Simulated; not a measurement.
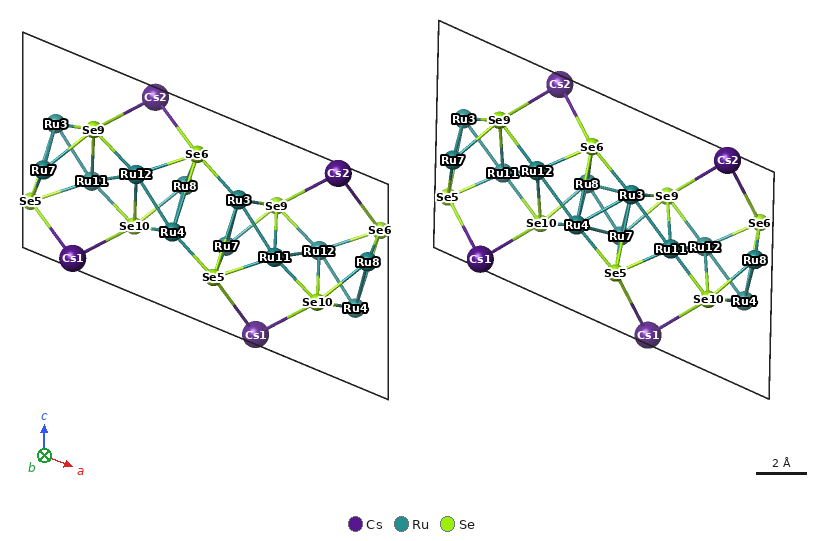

Two geometries of a crystal of CsRu3Se2 (a generated structure, set up in C2/m), drawn at one scale. One is the start of a relaxation, the other its converged end. A ball-and-stick model of the conventional cell (2 times the calculation's cell), seen along the b axis. Lengths and directions refer to the drawn axes.

Method: DFT, PAW plane waves, PBEsol. Set-up: plane-wave cutoff 420 eV; k-point mesh 5 × 5 × 3; occupations gaussian; smearing width 0.2162 eV; no spin polarisation; cell and atoms relaxed; at most 80 steps.

**Which of the two is the end point?**

The right one is the relaxed one. The start is a swapped structure. Over 11 accepted moves (12 points after the start) the energy falls by 322 meV per atom. The largest force component goes from 2 to 0.0045 eV/Å. Pressure: −12.94 GPa at the start and 0.01 GPa at the end. The SCF was repeated once at an unchanged geometry on a basis and grid sized afresh for the cell, which shifted the energy by 0.3 meV per atom at most. The largest moves relative to the cell, 0.24 Å, are those of Se5 and Se6. Se6 goes along [−1 0 −1]. Largest moves by element: Se 0.24 Å, Ru 0.22 Å, Cs 0.06 Å. Cell: a 16.087 → 14.950 Å (−7.1 %), b 4.267 → 3.989 Å (−6.5 %), c 8.741 → 9.217 Å (+5.5 %), β 112.6° → 113.1°. Volume −8.7 %. Near-neighbour distances that change, for instance: Ru7–Ru8 2.977 → 2.523 Å, Ru3–Ru4 2.982 → 2.536 Å, Ru3–Ru8 3.105 → 2.716 Å, Ru11–Ru12 2.810 → 2.425 Å. Bond angles that change, for instance: Se5–Ru7–Se5 114.6° → 105.6°, Ru3–Ru7–Se5 169.4° → 174.3°, Ru3–Ru7–Se5 74.9° → 78.0°. The space group stays C2/m (No. 12). The run took 5.2 min on 2 threads of Intel(R) Xeon(R) 6975P-C (Granite Rapids), with other jobs on the host, peak memory 1.1 GiB.
